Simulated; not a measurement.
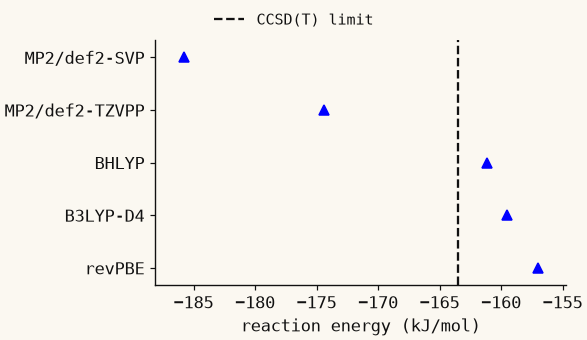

Electronic reaction energy of CH₇BGaNO (C[BH][Ga]([NH2])[OH]) + CH₄S (CS) → CH₅BS (CBS) + CH₆GaNO ([CH3][Ga]([NH2])[OH]) (SMILES in brackets) at several levels (functionals in def2-TZVPP unless a basis is named), isolated molecules at PBE0-D4 triple-zeta geometries, minima by their frequencies, no zero-point or thermal terms. The line is frozen-core CCSD(T) at the basis limit (MP2 extrapolated from triple and quadruple zeta, plus CCSD(T) less MP2 in a smaller set). No dispersion term is added to BHLYP and revPBE. The distance of MP2/def2-SVP and MP2/def2-TZVPP to the limit includes basis error.

Question: Which level comes closest to the line (CCSD(T) limit), and which misses most?

Answer: Closest BHLYP (−161.1 kJ/mol), against −163.5 kJ/mol; farthest MP2/def2-SVP (−185.8 kJ/mol).

Question: What do zero-point energy and temperature add?

Answer: Zero-point change 1.4 kJ/mol; at 298.15 K and 1 bar the CCSD(T) limit plus thermal terms gives an enthalpy of reaction of −163.4 and a free energy of −160.9 kJ/mol (harmonic PBE0-D4 modes, ideal gas).

Note: no scalar relativity up to krypton; outer-core shells are correlated without core-valence functions, which makes the correlated values less sure; one conformer of each flexible molecule.
